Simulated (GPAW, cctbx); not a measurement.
# Structure factors of CsHgF₃ by PBE, LDA and r²SCAN

CsHgF₃ in the cubic space group Pm3̄m, a = 4.646 Å. The same cell was run with PBE, LDA and r²SCAN in GPAW, and the bars show how far three structure factors of the conventional cell lie from those by PBE. The cell and the atoms were relaxed with PBE first. Core electrons are frozen as in free atoms, for r²SCAN as in those by PBE.

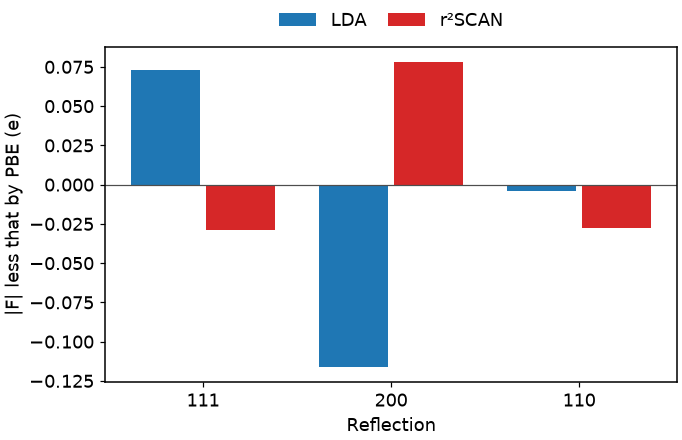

| functional | F(111) (e) | F(200) (e) | F(110) (e) |
| --- | --- | --- | --- |
| PBE | 2.943 | 129.518 | 111.274 |
| LDA | 3.016 | 129.402 | 111.270 |
| r²SCAN | 2.914 | 129.596 | 111.246 |

The largest difference is −0.116 e, by LDA on 200. For comparison, bonding itself changes |F| of 200 by 0.626 e with PBE, so the choice of functional is a small correction to it. The run says nothing on whether this crystal structure is the stable one.

Unless a measurement is named, the values are calculated.

Run times and hardware (CsHgF3), on shared hosts:

| program | run | level | atoms | k-mesh | cutoff | hardware | runs | wall time |
| --- | --- | --- | --- | --- | --- | --- | --- | --- |
| GPAW | SCF and density | PBE | 5 | 4×4×4 | 550 eV | 4 MPI ranks of Arm Neoverse V2 | 1 | 8.4 s |
| cctbx | structure factors | – | – | – | – | 1 thread of Arm Neoverse V2 | 3 | 0.23 to 0.24 s each |
| GPAW | SCF and density | LDA | 5 | 4×4×4 | 550 eV | 4 MPI ranks of Arm Neoverse V2 | 1 | 7.6 s |
| GPAW | SCF and density | r2SCAN | 5 | 4×4×4 | 550 eV | 4 MPI ranks of Arm Neoverse V2 | 1 | 40 s |

Each time is that of one step. Some steps read the files of earlier runs, which need not all be listed here.
